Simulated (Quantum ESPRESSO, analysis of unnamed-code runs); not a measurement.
## SiC (F-43m):B_Si (−1), modes by finite differences (Quantum ESPRESSO)

Aim: the highest vibrational modes at B_Si in SiC (F-43m), charge −1, from forces under small displacements. Model: a cell of 32 host atoms with 1 Si taken out and 1 B put in.

Calculated with Quantum ESPRESSO 7.5; Quantum ESPRESSO plane-wave DFT, PBE, GBRV 1.5 PBE potentials; relaxation and finite-displacement force constants of a defect supercell.

**1. The structure**

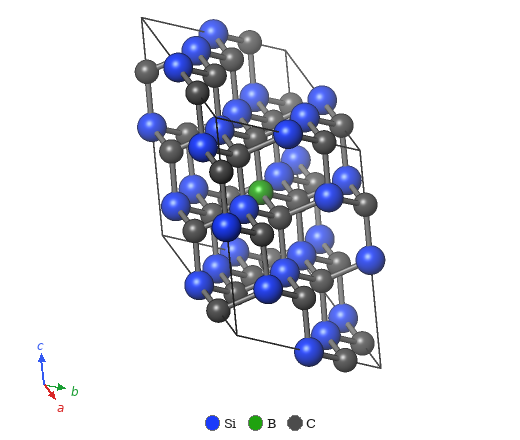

The starting structure, seen slightly off an axis (silicon blue, boron green, carbon dark grey). Some periodic images of atoms are drawn too.

The cell holds 32 atoms: 15 Si, 1 B and 16 C. Its edges and angles: a = 7.583 Å, b = 7.583 Å, c = 7.583 Å, α = 109.5°, β = 109.5°, γ = 109.5°. It derives from SiC. Nearest the centre at fractional (0.250, 0.250, 0.500): B6 at 0.02 Å, C26 at 1.89 Å, C17 at 1.89 Å, C22 at 1.89 Å, C23 at 1.90 Å, Si7 at 3.06 Å, Si13 at 3.08 Å, Si15 at 3.08 Å. The cell carries charge −1.

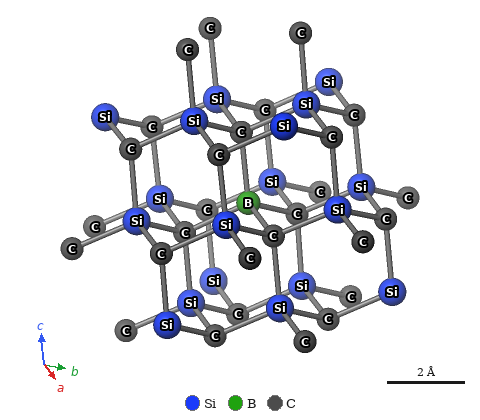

The atoms within 5 Å of the centre.

The host's cell was relaxed beforehand at this level; the supercell's shortest repeat is 7.6 Å, and it is sampled at the zone centre.

**2. Relaxation**

Harmonic modes want a structure without forces; the start is slightly displaced and has no symmetry.

The input, pw.in:

```
&CONTROL
  calculation = 'relax'
  prefix = 'pwscf'
  outdir = './tmp'
  pseudo_dir = './pseudo'
  tprnfor = .true.
  disk_io = 'low'
  nstep = 90
  forc_conv_thr = 0.00047
  etot_conv_thr = 0.0001
/
&SYSTEM
  ibrav = 0
  nat = 32
  ntyp = 3
  ecutwfc = 45
  ecutrho = 360
  nbnd = 72
  occupations = 'smearing'
  smearing = 'fd'
  degauss = 0.00073499
  tot_charge = -1
  nosym = .true.
/
&ELECTRONS
  conv_thr = 3d-08
  electron_maxstep = 100
  mixing_beta = 0.5
/
&IONS
  ion_dynamics = 'bfgs'
/
ATOMIC_SPECIES
Si    28.0850 si_pbe_v1.uspp.F.UPF
B     10.8100 b_pbe_v1.4.uspp.F.UPF
C     12.0110 c_pbe_v1.2.uspp.F.UPF
CELL_PARAMETERS angstrom
  -4.3782014354    4.3782014354   -4.3782014354
   4.3782014354    4.3782014354    4.3782014354
   4.3782014354   -4.3782014354   -4.3782014354
ATOMIC_POSITIONS crystal
Si     0.0009813677    0.0005138680    0.0004717143
Si     0.0009198568    0.2476955218    0.7501731100
Si     0.0031389975    0.5023988598    0.5009461935
Si     0.0002277563    0.7497762217    0.2483257476
Si     0.2484561876   -0.0014133437    0.7502306873
B      0.2484812277    0.2488883940    0.5019749873
Si     0.2509459317    0.4945341246    0.2498980957
Si     0.2473641388    0.7474261047   -0.0008674033
Si     0.5039910717   -0.0000516991    0.5045798101
Si     0.4997228144    0.2489941180    0.2488830998
Si     0.5008578279    0.4965604214   -0.0009449371
Si     0.5032006864    0.7504317893    0.7499977687
Si     0.7525147146    0.0014592776    0.2509440156
Si     0.7500799684    0.2499978796   -0.0003006093
Si     0.7478027224    0.4980318706    0.7455737317
Si     0.7512676929    0.7488218416    0.4971452341
C      0.0021210025    0.0023279185    0.2475953651
C     -0.0008602391    0.2480732282   -0.0030423083
C      0.0012837936    0.5008464574    0.7497905565
C      0.0036216667    0.7536072521    0.5023004477
C      0.2489883243   -0.0004456778    0.0001299681
C      0.2493437277    0.2469739353    0.7483023876
C      0.2542290479    0.5035014136    0.5038068572
C      0.2545212456    0.7497469184    0.2520518313
C      0.4976800372   -0.0009600805    0.7470532680
C      0.5000708552    0.2506204440    0.5018123534
C      0.5033430754    0.5021812621    0.2503046277
C      0.5008108801    0.7500837821   -0.0003133306
C      0.7481113038   -0.0022463871    0.4996817824
C      0.7508788528    0.2512377455    0.2481213695
C      0.7517271657    0.5011035994    0.0005408487
C      0.7489913976    0.7517930767    0.7508029736
K_POINTS gamma
```

Command:

```bash
> OMP_NUM_THREADS=1 mpirun -n 4 pw.x -in pw.in > pw.out
```

What it wrote:

```text
[shortened: banners, details of potentials and solvers, and blank lines are left out]
     gamma-point specific algorithms are used
     bravais-lattice index     =            0
     lattice parameter (alat)  =      14.3303  a.u.
     unit-cell volume          =    2265.3943 (a.u.)^3
     number of atoms/cell      =           32
     number of atomic types    =            3
     number of electrons       =       128.00
     number of Kohn-Sham states=           72
     kinetic-energy cutoff     =      45.0000  Ry
     charge density cutoff     =     360.0000  Ry
     scf convergence threshold =      3.0E-08
     mixing beta               =       0.5000
     number of iterations used =            8  plain     mixing
     energy convergence thresh.=      1.0E-04
     force convergence thresh. =      4.7E-04
     Exchange-correlation= SLA  PW   PBE  PBE
                           (   1   4   3   4   0   0   0)
     nstep                     =           90
     crystal axes: (cart. coord. in units of alat)
               a(1) = (  -0.577350   0.577350  -0.577350 )
               a(2) = (   0.577350   0.577350   0.577350 )
               a(3) = (   0.577350  -0.577350  -0.577350 )
     PseudoPot. # 1 for Si read from file:
     si_pbe_v1.uspp.F.UPF
     Pseudo is Ultrasoft + core correction, Zval =  4.0
[...]
PseudoPot. # 2 for B  read from file:
     b_pbe_v1.4.uspp.F.UPF
     Pseudo is Ultrasoft + core correction, Zval =  3.0
     PseudoPot. # 3 for C  read from file:
     c_pbe_v1.2.uspp.F.UPF
     Pseudo is Ultrasoft + core correction, Zval =  4.0
     atomic species   valence    mass     pseudopotential
     Si                4.00    28.08500     Si( 1.00)
     B                 3.00    10.81000     B ( 1.00)
     C                 4.00    12.01100     C ( 1.00)
     No symmetry found
     site n.     atom                  positions (alat units)
         1        Si     tau(   1) = (   0.0000024   0.0005909  -0.0005423  )
         2        Si     tau(   2) = (   0.5755886  -0.2895745  -0.2906367  )
         3        Si     tau(   3) = (   0.5774692   0.0026510  -0.0009736  )
         4        Si     tau(   4) = (   0.5761229   0.2896441   0.2893811  )
[...]
number of k points=     1  Fermi-Dirac smearing, width (Ry)=  0.0007
                       cart. coord. in units 2pi/alat
        k(    1) = (   0.0000000   0.0000000   0.0000000), wk =   2.0000000
     Dense  grid:   130467 G-vectors     FFT dimensions: (  90,  90,  90)
     Smooth grid:    46148 G-vectors     FFT dimensions: (  64,  64,  64)
     starting charge     126.9890, renormalised to     128.0000
     Self-consistent Calculation
     iteration #  1     ecut=    45.00 Ry     beta= 0.50
     total energy              =    -331.96662850 Ry
     estimated scf accuracy    <       6.51248689 Ry
     iteration #  2     ecut=    45.00 Ry     beta= 0.50
     total energy              =    -333.48084676 Ry
     estimated scf accuracy    <       0.26916949 Ry
     iteration #  3     ecut=    45.00 Ry     beta= 0.50
     total energy              =    -333.48437741 Ry
     estimated scf accuracy    <       0.06867795 Ry
[...]
[... 54 further cycles ...]
[...]
estimated scf accuracy    <       0.00000003 Ry
     iteration #  5     ecut=    45.00 Ry     beta= 0.50
     total energy              =    -333.53952462 Ry
     estimated scf accuracy    <          5.9E-09 Ry
     iteration #  6     ecut=    45.00 Ry     beta= 0.50
     total energy              =    -333.53952462 Ry
     estimated scf accuracy    <          6.0E-10 Ry
     iteration #  7     ecut=    45.00 Ry     beta= 0.50
     End of self-consistent calculation
          k = 0.0000 0.0000 0.0000 (  5769 PWs)   bands (ev):
    -6.1367  -3.2484  -3.2479  -3.2470  -3.2458  -3.2452  -3.2064  -3.2057
    -3.2051  -3.0215  -3.0211  -3.0209  -2.6860  -1.1383  -1.1382  -1.1380
     1.3600   1.3603   1.4155   3.1518   3.1524   3.2137   3.2142   3.2143
     3.2417   3.2419   3.2421   3.2763   3.2768   3.2771   3.4629   4.7743
[...]
the Fermi energy is    10.0363 ev
!    total energy              =    -333.53952462 Ry
     estimated scf accuracy    <          2.2E-10 Ry
     smearing contrib. (-TS)   =       0.00000000 Ry
     internal energy E=F+TS    =    -333.53952462 Ry
     The total energy is F=E-TS. E is the sum of the following terms:
     one-electron contribution =      85.74321441 Ry
     hartree contribution      =      38.02813781 Ry
     xc contribution           =    -128.65844827 Ry
     ewald contribution        =    -328.65242858 Ry
     convergence has been achieved in   7 iterations
     Forces acting on atoms (cartesian axes, Ry/au):
     atom    1 type  1   force =     0.00003883   -0.00015264   -0.00017506
     atom    2 type  1   force =     0.00000960    0.00008364   -0.00018775
     atom    3 type  1   force =    -0.00001860   -0.00014700    0.00007509
     atom    4 type  1   force =     0.00002121   -0.00027256    0.00022374
[...]
Total force =     0.001881     Total SCF correction =     0.000028
     Energy error            =      1.4E-05 Ry
     Gradient error          =      5.0E-04 Ry/Bohr
     number of scf cycles    =   9
     number of bfgs steps    =   8
     energy             old  =    -333.5395101382 Ry
     energy             new  =    -333.5395246166 Ry
     CASE: energy            _new < energy            _old
     new trust radius        =       0.0010278807 bohr
     new conv_thr            =       0.0000000003 Ry
ATOMIC_POSITIONS (crystal)
Si               0.0033838168        0.0024140065        0.0062030302
Si               0.0044388045        0.2497523619        0.7471578565
Si               0.0045801608        0.4971600745        0.4998719877
Si               0.0035484160        0.7562647184        0.2525749321
[...]
Self-consistent Calculation
     iteration #  1     ecut=    45.00 Ry     beta= 0.50
     total energy              =    -333.53952839 Ry
     estimated scf accuracy    <       0.00000121 Ry
     iteration #  2     ecut=    45.00 Ry     beta= 0.50
     total energy              =    -333.53952852 Ry
     estimated scf accuracy    <       0.00000012 Ry
     iteration #  3     ecut=    45.00 Ry     beta= 0.50
     total energy              =    -333.53952854 Ry
     estimated scf accuracy    <       0.00000002 Ry
     iteration #  4     ecut=    45.00 Ry     beta= 0.50
     total energy              =    -333.53952854 Ry
     estimated scf accuracy    <          3.0E-09 Ry
     iteration #  5     ecut=    45.00 Ry     beta= 0.50
     End of self-consistent calculation
          k = 0.0000 0.0000 0.0000 (  5769 PWs)   bands (ev):
    -6.1368  -3.2482  -3.2477  -3.2471  -3.2460  -3.2455  -3.2064  -3.2058
    -3.2055  -3.0213  -3.0211  -3.0208  -2.6857  -1.1383  -1.1382  -1.1380
     1.3601   1.3602   1.4155   3.1519   3.1522   3.2137   3.2141   3.2142
     3.2418   3.2418   3.2420   3.2762   3.2768   3.2771   3.4632   4.7744
[...]
the Fermi energy is    10.0363 ev
!    total energy              =    -333.53952854 Ry
     estimated scf accuracy    <          2.7E-10 Ry
     smearing contrib. (-TS)   =       0.00000000 Ry
     internal energy E=F+TS    =    -333.53952854 Ry
     The total energy is F=E-TS. E is the sum of the following terms:
     one-electron contribution =      85.74363248 Ry
     hartree contribution      =      38.02788498 Ry
     xc contribution           =    -128.65849714 Ry
     ewald contribution        =    -328.65254886 Ry
     convergence has been achieved in   5 iterations
     Forces acting on atoms (cartesian axes, Ry/au):
     atom    1 type  1   force =     0.00008531   -0.00017148   -0.00021359
     atom    2 type  1   force =     0.00001863    0.00006425   -0.00023332
     atom    3 type  1   force =    -0.00000594   -0.00005226    0.00004192
     atom    4 type  1   force =    -0.00004900   -0.00024424    0.00027927
[...]
Total force =     0.001625     Total SCF correction =     0.000021
     Energy error            =      3.9E-06 Ry
     Gradient error          =      4.3E-04 Ry/Bohr
     bfgs converged in  10 scf cycles and   9 bfgs steps
     (criteria: energy <  1.0E-04 Ry, force <  4.7E-04 Ry/Bohr)
     End of BFGS Geometry Optimization
     Final energy             =    -333.5395285446 Ry
Begin final coordinates
ATOMIC_POSITIONS (crystal)
Si               0.0033838168        0.0024140065        0.0062030302
Si               0.0044388045        0.2497523619        0.7471578565
Si               0.0045801608        0.4971600745        0.4998719877
Si               0.0035484160        0.7562647184        0.2525749321
[...]
End final coordinates
   JOB DONE.
```

Wall time 60 s (4 MPI ranks of Arm Neoverse V1, shared host); peak memory 0.77 GiB.

Step by step:

```
step  energy less that of the first step (eV)
   0                                   0.0000
   1                                  -0.3087
   2                                  -0.4759
   3                                  -0.5613
   4                                  -0.5698
   5                                  -0.5740
   6                                  -0.5746
   7                                  -0.5750
   8                                  -0.5752
   9                                  -0.5752
```

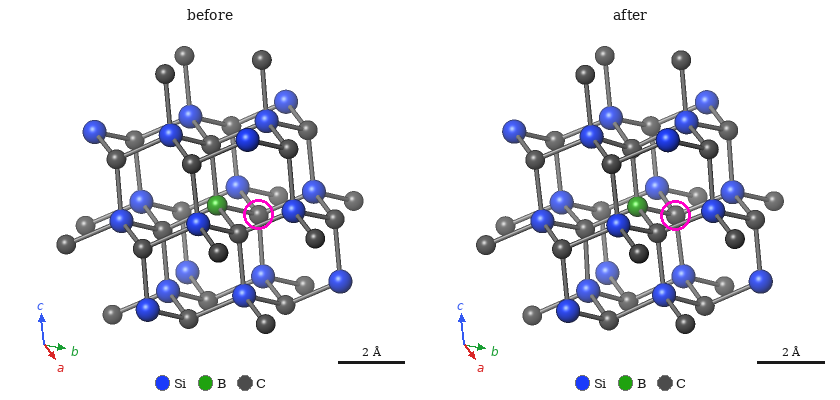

Before and after: the atoms that start within 5 Å of the centre. C23, which moves most, is ringed if it is among them.

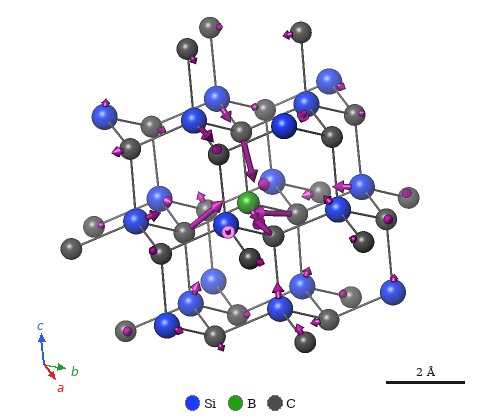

Displacements in the relaxation near the centre, exaggerated; the longest in the cell stands for 0.12 Å.

The atoms that moved most (Å):

```
atom      dx      dy      dz  length
 C23  -0.082  -0.078  -0.048   0.123
 C17   0.068   0.037  -0.079   0.111
 C22  -0.050   0.075   0.062   0.110
 C26   0.048  -0.057   0.065   0.099
 Si9   0.021   0.010   0.062   0.066
 Si5  -0.001   0.045   0.024   0.051
Si12  -0.021  -0.041   0.013   0.047
 Si3  -0.034  -0.012  -0.025   0.044
```

The relaxed structure:

```
CELL_PARAMETERS angstrom
-4.37820 4.37820 -4.37820
4.37820 4.37820 4.37820
4.37820 -4.37820 -4.37820
ATOMIC_POSITIONS crystal
Si 0.00338 0.00241 0.00620
Si 0.00444 0.24975 0.74716
Si 0.00458 0.49716 0.49987
Si 0.00355 0.75626 0.25257
Si 0.25077 0.00352 0.74728
B 0.25078 0.24977 0.49993
Si 0.25083 0.49697 0.25362
Si 0.25077 0.74967 0.99991
Si 0.49804 0.00345 0.49996
Si 0.49803 0.24963 0.25359
Si 0.49706 0.49603 0.99345
Si 0.49708 0.74342 0.74619
Si 0.75721 0.00253 0.25257
Si 0.75081 0.24989 0.99987
Si 0.74431 0.49610 0.74604
Si 0.75077 0.74977 0.49978
C 0.01534 0.01436 0.26440
C 0.00176 0.24974 0.99853
C 0.99840 0.49875 0.74879
C 0.00183 0.74853 0.49988
C 0.25067 0.00062 0.99856
C 0.25074 0.24976 0.73542
C 0.25086 0.48522 0.49994
C 0.25081 0.74832 0.25096
C 0.49979 0.99753 0.74903
C 0.48618 0.24967 0.49988
C 0.49981 0.49862 0.24750
C 0.50314 0.75109 0.00123
C 0.74939 0.00076 0.49985
C 0.74949 0.24986 0.25087
C 0.75214 0.50221 0.00112
C 0.75206 0.75115 0.75205
```

From the first step to the last the energy fell by 0.575 eV, and the largest move was 0.12 Å (C23).

**3. Displaced atoms**

Forces at +u and −u give one row of force constants by a central difference; the threshold is tighter, since small differences of forces are read.

5 atoms, the light atom and those nearest to it (B6, C17, C22, C23 and C26) are moved by ±0.015 Å along x, y and z, one at a time: 30 runs. The first:

The input, pw.in:

```
&CONTROL
  calculation = 'scf'
  prefix = 'pwscf'
  outdir = './tmp'
  pseudo_dir = './pseudo'
  tprnfor = .true.
  disk_io = 'low'
/
&SYSTEM
  ibrav = 0
  nat = 32
  ntyp = 3
  ecutwfc = 45
  ecutrho = 360
  nbnd = 72
  occupations = 'smearing'
  smearing = 'fd'
  degauss = 0.00073499
  tot_charge = -1
  nosym = .true.
/
&ELECTRONS
  conv_thr = 6d-10
  electron_maxstep = 100
  mixing_beta = 0.5
  startingpot = 'file'
  startingwfc = 'file'
/
ATOMIC_SPECIES
Si    28.0850 si_pbe_v1.uspp.F.UPF
B     10.8100 b_pbe_v1.4.uspp.F.UPF
C     12.0110 c_pbe_v1.2.uspp.F.UPF
CELL_PARAMETERS angstrom
  -4.3782014354    4.3782014354   -4.3782014354
   4.3782014354    4.3782014354    4.3782014354
   4.3782014354   -4.3782014354   -4.3782014354
ATOMIC_POSITIONS crystal
Si     0.0033838168    0.0024140065    0.0062030302
Si     0.0044388045    0.2497523619    0.7471578565
Si     0.0045801608    0.4971600745    0.4998719877
[... 2 atom lines left out ...]
B      0.2507798098    0.2514813587    0.5016390698
[... 10 atom lines left out ...]
C      0.0153358988    0.0143616248    0.2644042027
[... 4 atom lines left out ...]
C      0.2507381567    0.2497567575    0.7354161297
C      0.2508550941    0.4852249489    0.4999372632
[... 2 atom lines left out ...]
C      0.4861777285    0.2496655813    0.4998800652
[... 5 atom lines left out ...]
C      0.7520594568    0.7511450709    0.7520492776
K_POINTS gamma
```

What it wrote:

```text
[shortened: banners, details of potentials and solvers, and blank lines are left out]
[banner, memory and clock lines left out]
     gamma-point specific algorithms are used
     bravais-lattice index     =            0
     lattice parameter (alat)  =      14.3303  a.u.
     unit-cell volume          =    2265.3943 (a.u.)^3
     number of atoms/cell      =           32
     number of atomic types    =            3
     number of electrons       =       128.00
     number of Kohn-Sham states=           72
     kinetic-energy cutoff     =      45.0000  Ry
     charge density cutoff     =     360.0000  Ry
     scf convergence threshold =      6.0E-10
     mixing beta               =       0.5000
     number of iterations used =            8  plain     mixing
     Exchange-correlation= SLA  PW   PBE  PBE
                           (   1   4   3   4   0   0   0)
     crystal axes: (cart. coord. in units of alat)
               a(1) = (  -0.577350   0.577350  -0.577350 )
[...]
The initial density is read from file :
     ./tmp/pwscf.save/charge-density
     Self-consistent Calculation
     iteration #  1     ecut=    45.00 Ry     beta= 0.50
     total energy              =    -333.53879870 Ry
     estimated scf accuracy    <       0.00208866 Ry
     iteration #  2     ecut=    45.00 Ry     beta= 0.50
[...]
total energy              =    -333.53940737 Ry
     estimated scf accuracy    <          3.8E-09 Ry
     iteration #  9     ecut=    45.00 Ry     beta= 0.50
[...]
k = 0.0000 0.0000 0.0000 (  5769 PWs)   bands (ev):
    -6.1368  -3.2483  -3.2476  -3.2473  -3.2460  -3.2454  -3.2068  -3.2059
[...]
the Fermi energy is    10.0357 ev
!    total energy              =    -333.53940737 Ry
     estimated scf accuracy    <          1.2E-10 Ry
[...]
convergence has been achieved in   9 iterations
     Forces acting on atoms (cartesian axes, Ry/au):
     atom    1 type  1   force =     0.00068151   -0.00033492   -0.00066752
[...]
Total force =     0.009752     Total SCF correction =     0.000021
```

Run time: 7.7 s. Hardware: 4 MPI ranks; peak memory 0.43 GiB.

Force on B6 when it is itself moved (eV/Å):

```
move       Fx       Fy       Fz
  −x   0.2136   0.0006   0.0013
  +x  -0.2177   0.0004   0.0010
  −y  -0.0020   0.2163   0.0011
  +y  -0.0022  -0.2154   0.0012
  −z  -0.0019   0.0004   0.2169
  +z  -0.0022   0.0005  -0.2145
```

The 30 runs took 3.9 min together.

**4. The modes**

The force constants among the moved atoms are symmetrised, corrected on the diagonal by the sum over all atoms, weighted by the masses and diagonalised.

Frequencies (cm⁻¹): 493, 493, 493, 619, 619, 620, 667, 667, 667, 670, 716, 716, 794, 794, 794.

The highest, neighbours within 1.3 cm⁻¹ together:

```
mode (cm⁻¹)  modes  mostly on  share
        794      3  4 C atoms   0.80
        716      2  4 C atoms   1.00
        670      1  4 C atoms   1.00
        667      3  4 C atoms   1.00
        619      3  4 C atoms   0.71
```

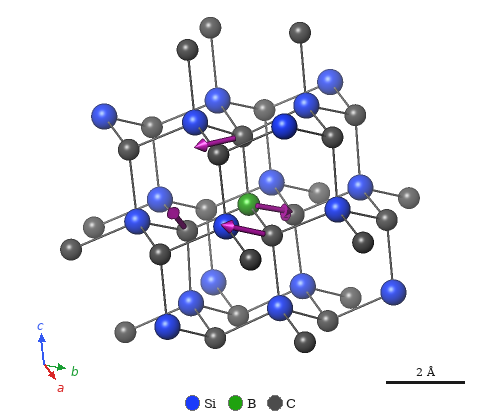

Displacements in the mode at 794 cm⁻¹; arrows are exaggerated.

With one mass changed (modes that lie mostly on that atom and can be followed):

```
atom  new mass (u)  mode (cm⁻¹)  with the new mass (cm⁻¹)  old over new
  B6        10.013          493                       502         0.982
  B6        10.013          493                       502         0.982
  B6        10.013          493                       502         0.982
```

**5. What came out**

```json
{
  "atoms displaced": "5",
  "highest modes": "794 (3 modes), 716 (2 modes), 670, 667 (3 modes) cm⁻¹",
  "highest mode lies on": "4 C atoms, share 0.80"
}
```

**Reading.** The highest mode lies at 794 cm⁻¹, with a share of 0.80 on 4 C atoms. In the relaxed cell the nearest neighbours of B6 are C23 at 1.79 Å, C26 at 1.79 Å and C17 at 1.79 Å. A mass of 10.01 u on B6 moves the 493 cm⁻¹ mode to 502 cm⁻¹, a ratio of 0.982 against 0.962 for the atom alone on a fixed wall. The host's spectrum isn't part of this session; modes inside it are discrete here only because the other atoms are held. The runs told in this session's steps took 4.9 min of wall time together, on 4 MPI ranks. Limits: harmonic modes at zero temperature, one cell at the zone centre, and PBE's own bond lengths, which move frequencies by a few per cent; hydrogen in a bridge or a short hydrogen bond is strongly anharmonic, and modes on the outer displaced atoms depend on the cut.

[Logs are printed without paths, hosts, clocks, repeated set-up lines and the standing remarks that a program may print on its own settings, such as how far it seeks lower states.]

[Hosts, paths, dates, database ids (printed as entryN), source tags and the programs' standing remarks are cut or masked in the printed files.]
